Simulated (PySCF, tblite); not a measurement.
# C₄H₁₁BOSi₂: geometry, infrared bands and NMR shifts

What infrared bands and NMR shifts should C₄H₁₁BOSi₂ (`[SiH3]CCC1=CBO[SiH2]1`) show?

Programs: tblite 0.8.0 and PySCF 2.14.0, with density-fitted response routines of our own. Each step states its level of theory. These are calculated values for one molecule in the gas phase, unless marked as measured. Atoms are numbered from 0 throughout.

## Step 1: The starting structure

19 atoms, charge 0, multiplicity 1; geometry from: force field or distance geometry start.

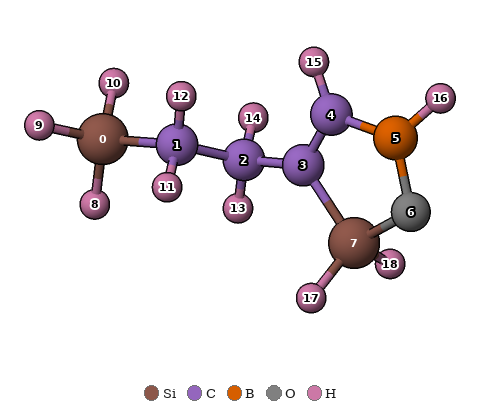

As it starts; silicon brown, carbon purple, boron orange, oxygen grey, hydrogen pink, atoms numbered.

## Step 2: Geometry optimisation with GFN2-xTB

What the job is given:

```
{"job": {"kind": "relax", "xc": "GFN2-xTB", "basis": "xTB"}, "charge": 0, "multiplicity": 1}
Si    -3.184900     0.145600    -0.421800
C     -1.435100     0.633000    -0.020000
C     -0.471800    -0.552600    -0.232900
C      0.929000    -0.163900     0.108000
C      1.691200     0.652400    -0.573800
B      3.128700     0.751600     0.021700
O      3.369500     0.023900     1.280000
Si     1.922300    -0.881600     1.473000
H     -3.605200    -0.971500     0.441200
H     -4.082500     1.299300    -0.188800
H     -3.276600    -0.263000    -1.832500
H     -1.394600     0.946500     1.054300
H     -1.146900     1.485400    -0.647300
H     -0.794400    -1.406300     0.394700
H     -0.520300    -0.862900    -1.297800
H      1.371100     1.142100    -1.485000
H      4.034900     0.966000    -0.707400
H      1.291900    -0.621300     2.772600
H      2.163900    -2.313400     1.242400
```

On the command line:

```sh
$ OMP_NUM_THREADS=1 python probes_run.py task.json out
```

This one command runs all jobs of the session in turn.

The log of the run:

```text
step      E/eV     max force
  0    -624.79982    3.460
  1    -625.08628    2.067
  2    -625.21462    1.093
  3    -625.25809    0.788
  4    -625.32480    0.471
  5    -625.34269    0.437
  6    -625.37136    0.405
  7    -625.38563    0.323
  8    -625.40060    0.277
  9    -625.40905    0.252
 10    -625.41673    0.204
 11    -625.42341    0.194
 12    -625.43066    0.225
 13    -625.43776    0.261
 14    -625.44412    0.230
 15    -625.44973    0.189
 16    -625.45542    0.183
 17    -625.46036    0.157
 18    -625.46354    0.123
 19    -625.46545    0.118
 20    -625.46712    0.121
 21    -625.46912    0.118
 22    -625.47126    0.124
 23    -625.47298    0.099
 24    -625.47415    0.091
 25    -625.47511    0.084
 26    -625.47601    0.063
 27    -625.47674    0.069
 28    -625.47734    0.069
 29    -625.47792    0.063
 30    -625.47860    0.062
 31    -625.47931    0.068
 32    -625.47988    0.074
 33    -625.48033    0.074
 34    -625.48084    0.065
 35    -625.48158    0.075
 36    -625.48251    0.076
 37    -625.48346    0.070
 38    -625.48427    0.063
 39    -625.48495    0.074
 40    -625.48559    0.075
 41    -625.48621    0.062
 42    -625.48675    0.066
 43    -625.48726    0.062
 44    -625.48786    0.086
 45    -625.48860    0.078
 46    -625.48944    0.072
 47    -625.49027    0.066
 48    -625.49105    0.074
 49    -625.49188    0.066
 50    -625.49290    0.074
 51    -625.49415    0.079
 52    -625.49549    0.090
 53    -625.49669    0.091
 54    -625.49763    0.075
 55    -625.49834    0.069
 56    -625.49890    0.052
 57    -625.49925    0.043
 58    -625.49944    0.028
 59    -625.49960    0.027
 60    -625.49980    0.037
 61    -625.50010    0.052
 62    -625.50044    0.046
 63    -625.50072    0.036
 64    -625.50096    0.038
 65    -625.50120    0.044
 66    -625.50153    0.053
 67    -625.50194    0.047
 68    -625.50241    0.046
 69    -625.50287    0.054
 70    -625.50327    0.053
 71    -625.50362    0.048
 72    -625.50402    0.055
 73    -625.50462    0.060
 74    -625.50557    0.096
 75    -625.50685    0.107
 76    -625.50822    0.089
 77    -625.50937    0.067
 78    -625.51069    0.128
 79    -625.51203    0.144
 80    -625.51370    0.098
 81    -625.51492    0.082
 82    -625.51583    0.078
 83    -625.51654    0.095
 84    -625.51777    0.088
 85    -625.51917    0.074
 86    -625.52043    0.078
 87    -625.52153    0.090
 88    -625.52262    0.070
 89    -625.52328    0.099
 90    -625.52460    0.084
 91    -625.52564    0.064
 92    -625.52703    0.084
 93    -625.52788    0.097
 94    -625.52905    0.106
 95    -625.52996    0.056
 96    -625.53046    0.061
 97    -625.53071    0.035
 98    -625.53089    0.042
 99    -625.53107    0.042
100    -625.53147    0.035
101    -625.53173    0.038
102    -625.53207    0.042
103    -625.53239    0.035
104    -625.53277    0.039
105    -625.53314    0.037
106    -625.53347    0.041
107    -625.53374    0.045
108    -625.53402    0.040
109    -625.53430    0.039
110    -625.53453    0.035
111    -625.53469    0.035
112    -625.53481    0.027
113    -625.53496    0.024
114    -625.53521    0.030
115    -625.53532    0.029
116    -625.53541    0.017
117    -625.53547    0.015
118    -625.53553    0.020
119    -625.53560    0.021
120    -625.53569    0.019
121    -625.53580    0.022
122    -625.53592    0.023
123    -625.53604    0.026
124    -625.53620    0.030
125    -625.53641    0.033
126    -625.53660    0.033
127    -625.53685    0.034
128    -625.53705    0.031
129    -625.53735    0.034
130    -625.53751    0.036
131    -625.53780    0.034
132    -625.53794    0.031
133    -625.53805    0.028
134    -625.53813    0.022
135    -625.53824    0.019
136    -625.53833    0.022
137    -625.53847    0.024
138    -625.53857    0.021
139    -625.53867    0.019
140    -625.53877    0.025
141    -625.53884    0.027
142    -625.53895    0.029
143    -625.53904    0.021
144    -625.53914    0.018
145    -625.53921    0.017
146    -625.53929    0.019
147    -625.53936    0.018
148    -625.53941    0.019
149    -625.53945    0.020
150    -625.53950    0.017
151    -625.53956    0.019
152    -625.53963    0.020
153    -625.53970    0.018
154    -625.53975    0.016
155    -625.53980    0.013
156    -625.53985    0.014
157    -625.53991    0.015
158    -625.53997    0.015
159    -625.54001    0.012
160    -625.54005    0.014
161    -625.54009    0.012
162    -625.54012    0.012
163    -625.54014    0.010
164    -625.54016    0.011
165    -625.54018    0.011
166    -625.54020    0.013
167    -625.54023    0.013
168    -625.54026    0.012
169    -625.54029    0.013
170    -625.54032    0.014
171    -625.54034    0.014
172    -625.54037    0.012
173    -625.54039    0.012
174    -625.54041    0.010
175    -625.54042    0.010
176    -625.54043    0.009
```

Relaxation path: (not every step is listed)

```tsv
step	energy from step 0 (eV)	largest force (eV/Å)
0	0.0000	3.4600
1	-0.2865	2.0668
2	-0.4148	1.0925
3	-0.4583	0.7880
4	-0.5250	0.4706
5	-0.5429	0.4373
6	-0.5715	0.4050
7	-0.5858	0.3234
8	-0.6008	0.2773
24	-0.6743	0.0907
40	-0.6858	0.0750
56	-0.6991	0.0524
72	-0.7042	0.0550
88	-0.7228	0.0696
104	-0.7330	0.0389
120	-0.7359	0.0190
136	-0.7385	0.0224
152	-0.7398	0.0197
168	-0.7404	0.0122
171	-0.7405	0.0137
172	-0.7406	0.0124
173	-0.7406	0.0118
174	-0.7406	0.0103
175	-0.7406	0.0099
176	-0.7406	0.0086
```

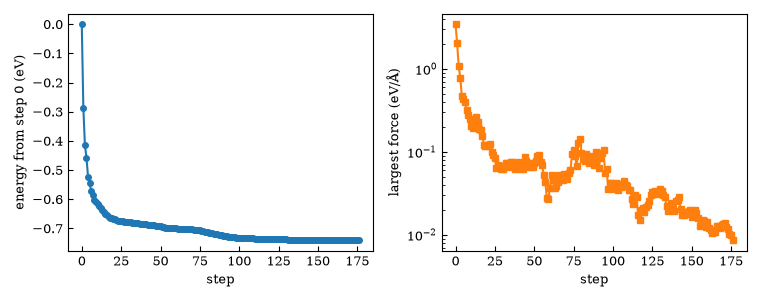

Energy and largest force along the relaxation.

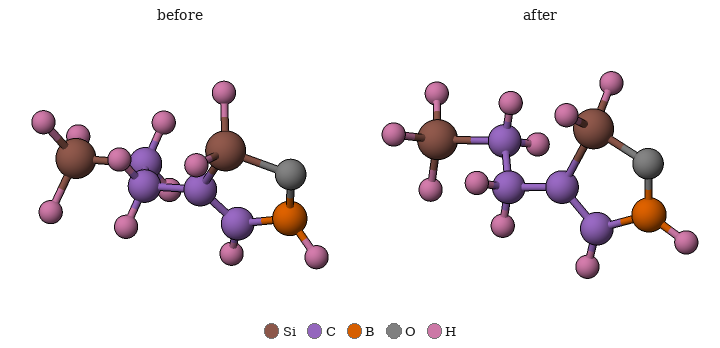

The geometry before (left) and after (right).

Close pairs (by a distance rule), those that changed most:

```tsv
bond	before (Å)	after (Å)	change (Å)
B5–O6	1.473	1.355	-0.118
O6–Si7	1.718	1.651	-0.067
C3–Si7	1.834	1.898	+0.063
Si0–C1	1.860	1.901	+0.040
C3–C4	1.308	1.346	+0.038
C1–H11	1.120	1.092	-0.028
Si0–H9	1.480	1.464	-0.016
C2–H14	1.110	1.094	-0.016
```

The end geometry stands in the next job.

## Step 3: Vibrational analysis with GFN2-xTB

What the job is given:

```
{"job": {"kind": "ir", "xc": "GFN2-xTB", "basis": "xTB"}, "charge": 0, "multiplicity": 1}
Si    -3.254139     0.089150    -0.266873
C     -1.450124     0.358630     0.267571
C     -0.452306    -0.429657    -0.582784
C      0.952374    -0.186738    -0.136519
C      1.956588     0.249359    -0.919571
B      3.296780     0.404950    -0.132722
O      3.158139     0.069579     1.172898
Si     1.641744    -0.406553     1.617941
H     -3.580466    -1.336111    -0.171396
H     -4.134373     0.858100     0.614469
H     -3.431152     0.533205    -1.651057
H     -1.322834     0.068117     1.312771
H     -1.196925     1.419409     0.209800
H     -0.674031    -1.497748    -0.491555
H     -0.562959    -0.155426    -1.636177
H      1.798680     0.449652    -1.973105
H      4.338921     0.760055    -0.532250
H      1.179817     0.554075     2.614117
H      1.726463    -1.792799     2.065250
```

The log of the run:

```text
mode    cm-1     km/mol
  1      28.9      0.27
  2      56.4      0.39
  3      95.1      0.49
  4     120.6      0.06
  5     186.6      2.05
  6     201.2      0.20
  7     264.8      0.26
  8     302.5      1.13
  9     375.8      4.48
 10     461.0     17.16
 11     510.8     37.34
 12     531.1     73.63
 13     551.1      8.46
 14     580.8     88.91
 15     625.0     41.46
 16     629.7     13.49
 17     700.2    126.61
 18     722.4     36.65
 19     734.9     43.72
 20     738.5    114.79
 21     770.3     92.04
 22     780.2     97.89
 23     784.9    308.13
 24     791.2    223.05
 25     799.1    378.51
 26     867.4     69.70
 27     891.0      1.62
 28     934.6     19.66
 29    1051.4     78.71
 30    1060.8      9.04
 31    1105.1      6.13
 32    1156.0     30.41
 33    1179.6    287.85
 34    1214.1     19.60
 35    1248.7      0.84
 36    1278.2      6.61
 37    1328.6      8.37
 38    1477.0      0.97
 39    1485.2      1.40
 40    1584.8     62.01
 41    2252.5    321.92
 42    2260.9    313.58
 43    2264.9    200.55
 44    2289.0    495.07
 45    2299.1    153.33
 46    2624.3    220.98
 47    2930.9     26.16
 48    2952.1     31.77
 49    2962.2     74.73
 50    2977.0     31.29
 51    3028.9     87.89
```

Which atoms move in the most intense modes:

```tsv
cm⁻¹	km/mol	atoms
785	308.1	H9 47 %, H8 15 %, H10 15 %
791	223.1	H10 42 %, H8 41 %, H9 11 %
799	378.5	Si0 23 %, H9 17 %, C1 16 %, H8 16 %
1180	287.9	B5 59 %, O6 22 %
2252	321.9	H8 90 %
2261	313.6	H10 80 %, H9 12 %
2289	495.1	H18 50 %, H17 46 %
2624	221.0	H16 92 %
```

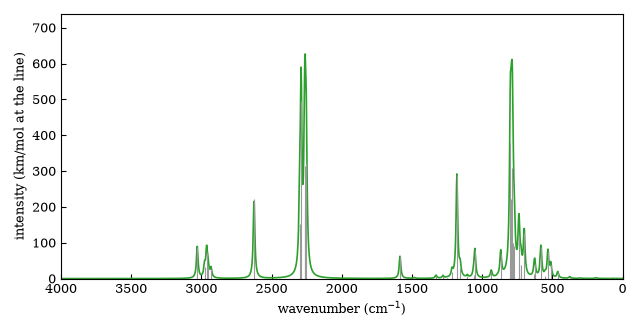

The infrared spectrum from these modes, unscaled. Lines are broadened to a width of 14 cm⁻¹ (Lorentzian).

## Step 4: Shielding tensors: PBE0/pcSseg-1

Same as in step 3 but for these lines:

```diff
@@ -1,2 +1,2 @@
-{"job": {"kind": "ir", "xc": "GFN2-xTB", "basis": "xTB"}, "charge": 0, "multiplicity": 1}
+{"job": {"kind": "nmr", "xc": "PBE0", "basis": "pcSseg-1"}, "charge": 0, "multiplicity": 1}
 Si    -3.254139     0.089150    -0.266873
```

Method: GIAO PBE0/pcSseg-1 NMR shielding, non-relativistic, gas phase.

The log of the run:

```text
coarse grid: 16584 points
cycle   1  E = -837.3808293730  dE =  8.751e-01  |g| = 7.567e-01  |ddm| = 3.925e+00
cycle   2  E = -837.2144789470  dE =  1.664e-01  |g| = 1.203e+00  |ddm| = 1.809e+00
cycle   3  E = -837.4927950171  dE = -2.783e-01  |g| = 1.406e-01  |ddm| = 1.265e+00
cycle   4  E = -837.4966933147  dE = -3.898e-03  |g| = 5.072e-02  |ddm| = 1.708e-01
cycle   5  E = -837.4973450766  dE = -6.518e-04  |g| = 1.356e-02  |ddm| = 6.139e-02
cycle   6  E = -837.4973861830  dE = -4.111e-05  |g| = 5.816e-03  |ddm| = 1.814e-02
cycle   7  E = -837.4973947260  dE = -8.543e-06  |g| = 7.805e-04  |ddm| = 5.407e-03
final grid: 150192 points
cycle   8  E = -837.5524430224  dE = -3.424e-05  |g| = 9.325e-03  |ddm| = 3.412e-02
cycle   9  E = -837.5524204190  dE =  2.260e-05  |g| = 1.401e-02  |ddm| = 1.963e-02
cycle  10  E = -837.5524624588  dE = -4.204e-05  |g| = 1.550e-03  |ddm| = 1.219e-02
cycle  11  E = -837.5524629528  dE = -4.940e-07  |g| = 2.592e-04  |ddm| = 1.517e-03
cycle  12  E = -837.5524629659  dE = -1.312e-08  |g| = 1.193e-04  |ddm| = 3.148e-04
cycle  13  E = -837.5524629689  dE = -3.038e-09  |g| = 4.604e-05  |ddm| = 1.561e-04
cycle  14  E = -837.5524629695  dE = -5.455e-10  |g| = 8.557e-06  |ddm| = 4.835e-05
converged SCF energy = -837.5524629695

GIAO shielding tensors (ppm)
atom      isotropic    diamagn.    paramagn.     s11        s22        s33       span
  0 Si     419.238     879.347    -460.109    390.710    398.960    468.042     77.332
  1 C      171.425     253.834     -82.409    161.121    167.703    185.451     24.330
  2 C      147.909     249.773    -101.864    133.350    143.860    166.515     33.165
  3 C       -3.976     264.596    -268.571   -112.895    -35.609    136.576    249.471
  4 C       33.556     254.969    -221.413    -76.131     27.849    148.951    225.082
  5 B       54.952     196.050    -141.097     25.182     49.267     90.409     65.228
  6 O      161.082     395.432    -234.351    -17.349    142.020    358.574    375.923
  7 Si     356.470     881.102    -524.631    288.371    346.034    435.006    146.635
  8 H       27.888      28.562      -0.675     24.629     26.249     32.785      8.156
  9 H       27.723      27.981      -0.258     24.297     25.461     33.411      9.114
 10 H       27.866      28.618      -0.752     24.362     26.200     33.035      8.673
 11 H       31.052      33.705      -2.652     25.935     30.743     36.479     10.544
 12 H       30.858      33.365      -2.506     26.817     30.132     35.626      8.808
 13 H       29.115      33.282      -4.166     25.430     28.786     33.130      7.700
 14 H       29.167      34.419      -5.252     24.180     29.670     33.652      9.472
 15 H       24.511      33.732      -9.221     20.026     25.174     28.333      8.308
 16 H       26.337      28.811      -2.474     24.861     26.053     28.097      3.236
 17 H       26.342      30.024      -3.682     22.543     26.027     30.456      7.913
 18 H       26.457      29.550      -3.094     22.922     25.321     31.127      8.205
```

It took 35 s on 1 thread of Arm Neoverse V1, shared host; peak memory 0.93 GiB.

The references, computed at this level on geometries of the same kind, shield at (ppm): 1H TMS 31.72, 13C TMS 186.9, 29Si TMS 349.2, 17O H2O 336.1, 11B BF3·OEt2 100.1. Their shielding less the atom's gives the shift. The references are single molecules in the gas phase, so shifts against H2O, NH3, PH3, H3PO4 or CFCl3 are not on the usual liquid scales and can be off by tens of ppm. Atoms listed in one row are averaged.

```tsv
atoms	environment	σ (ppm)	δ (ppm)	δ scaled to CDCl3
C3	fully substituted alkene carbon	-4.0	190.9	184.4
C4	alkene CH	33.6	153.4	147.8
C2	allylic sp3 CH2	147.9	39.0	36.2
C1	sp3 CH2 bonded to Si	171.4	15.5	13.2
H15	hydrogen on an alkene CH	24.51	7.21	6.90
H16	hydrogen on a boron bonded to C, O, in a 5-membered ring	26.34	5.38	–
H17, H18	hydrogen on a silicon bonded to C, O, in a 5-membered ring	26.40	5.32	–
H8, H9, H10	hydrogen on a silicon bonded to C	27.83	3.89	–
H13, H14	hydrogen on an allylic sp3 CH2	29.14	2.58	2.53
H11, H12	hydrogen on an sp3 CH2 bonded to Si	30.96	0.76	0.82
Si7	silicon bonded to C, O, 2 H, in a 5-membered ring	356.5	-7.3	–
Si0	silicon bonded to C, 3 H	419.2	-70.1	–
B5	boron bonded to C, O, H, in a 5-membered ring	55.0	45.1	–
O6	oxygen bonded to B, Si, in a 5-membered ring	161.1	175.0	–
```

The scaled column applies a straight-line fit of computed shieldings to shifts measured in CDCl3 (root-mean-square error 0.16 ppm for H, 1.9 ppm for C).

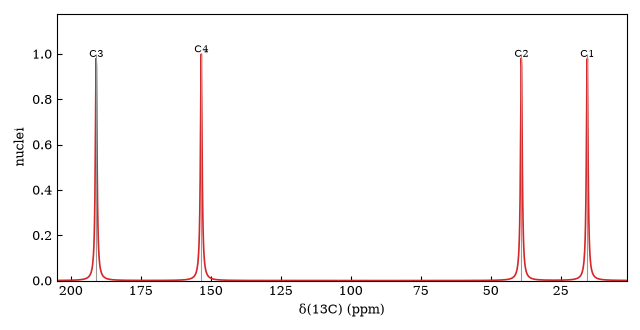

13C lines at the computed shifts, without couplings. Lines are broadened to a width of 0.70 ppm (Lorentzian).

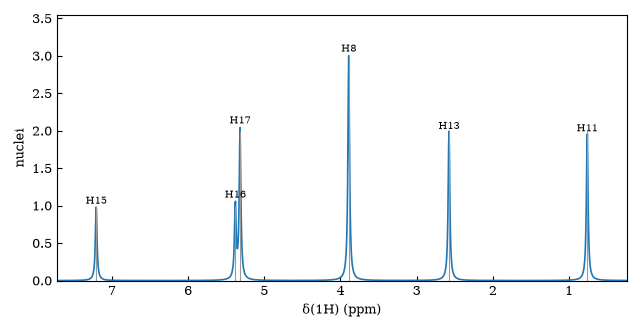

1H lines at the computed shifts, without couplings. Lines are broadened to a width of 0.03 ppm (Lorentzian).

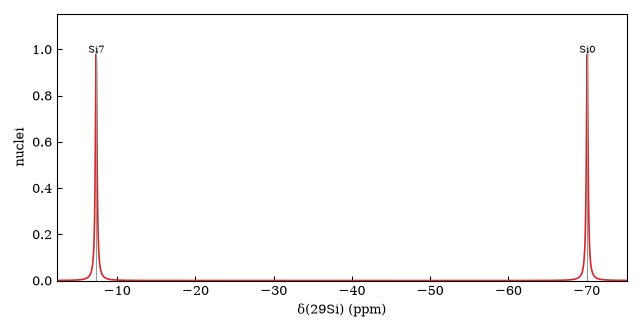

29Si lines at the computed shifts, without couplings. Lines are broadened to a width of 0.25 ppm (Lorentzian).

The run also stored atomic charges by several schemes (e):

```tsv
atoms	Mulliken	IAO	Hirshfeld	ESP fit
Si0	0.51	0.60	0.32	0.33
C1	-0.55	-0.53	-0.15	-0.12
C2	-0.11	-0.25	-0.07	-0.02
C3	-0.48	-0.22	-0.06	-0.06
C4	-0.27	-0.30	-0.13	-0.49
B5	0.48	0.24	0.17	0.55
O6	-0.59	-0.63	-0.26	-0.55
Si7	0.83	0.98	0.41	0.73
```

IAO charges:

Si0 0.60; C1 -0.53; C2 -0.25; C3 -0.22; C4 -0.30; B5 0.24; O6 -0.63; Si7 0.98; H8 -0.12; H9 -0.12; H10 -0.12; H11 0.14; H12 0.15; H13 0.14; H14 0.13; H15 0.15; H16 0.00; H17 -0.12; H18 -0.12

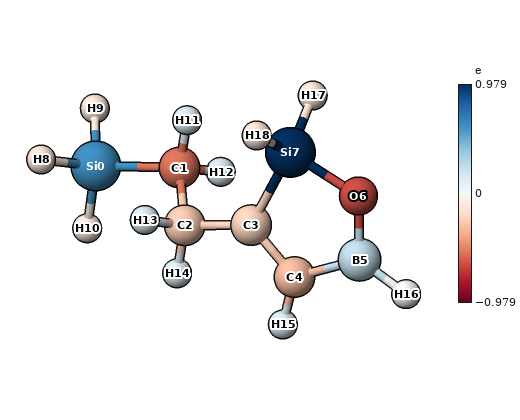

IAO charges, as colours on the atoms.

Mayer bond orders: Si0–C1 0.92, C1–C2 1.02, C2–C3 1.02, C3–C4 1.85, C4–B5 0.94, B5–O6 1.16, O6–Si7 0.93, Si7–C3 0.87.

Ring of atoms C3, C4, B5, O6, Si7: NICS(0) -1.2, NICS(1) -3.1, NICS(1)zz -2.1 ppm (means of both faces).

## Step 5: What came out

```
                                                              quantity                                   value
                             strongest single infrared mode (GFN2-xTB)                   2289 cm⁻¹, 495 km/mol
                                          zero-point energy (GFN2-xTB)                           84.4 kcal/mol
                                13C shifts against TMS (PBE0/pcSseg-1)            190.9, 153.4, 39.0, 15.5 ppm
1H shifts against TMS (PBE0/pcSseg-1, means over atoms taken as alike)  7.21, 5.38, 5.32, 3.89, 2.58, 0.76 ppm
                               29Si shifts against TMS (PBE0/pcSseg-1)                         -7.3, -70.1 ppm
                           11B shifts against BF3·OEt2 (PBE0/pcSseg-1)                                45.1 ppm
                                17O shifts against H2O (PBE0/pcSseg-1)                               175.0 ppm
```

What this shows: Over 176 steps the energy fell by 0.741 eV; of the close pairs, B5–O6 changed most, 1.473 to 1.355 Å. All 51 modes are real, so the xTB geometry is a minimum. The strongest single mode, at 2289 cm⁻¹, moves mainly H18 and H17. GFN2-xTB is a fitted tight-binding method: band positions and strengths are rough. Its intensities can rank the bands wrongly. The most deshielded hydrogen is H15 (hydrogen on an alkene CH), at 7.21 ppm: attached to an sp2 carbon and in the plane of the double bond. At PBE0/pcSseg-1: The widest tensor belongs to O6: span 376 ppm, with a paramagnetic part of -234 ppm.
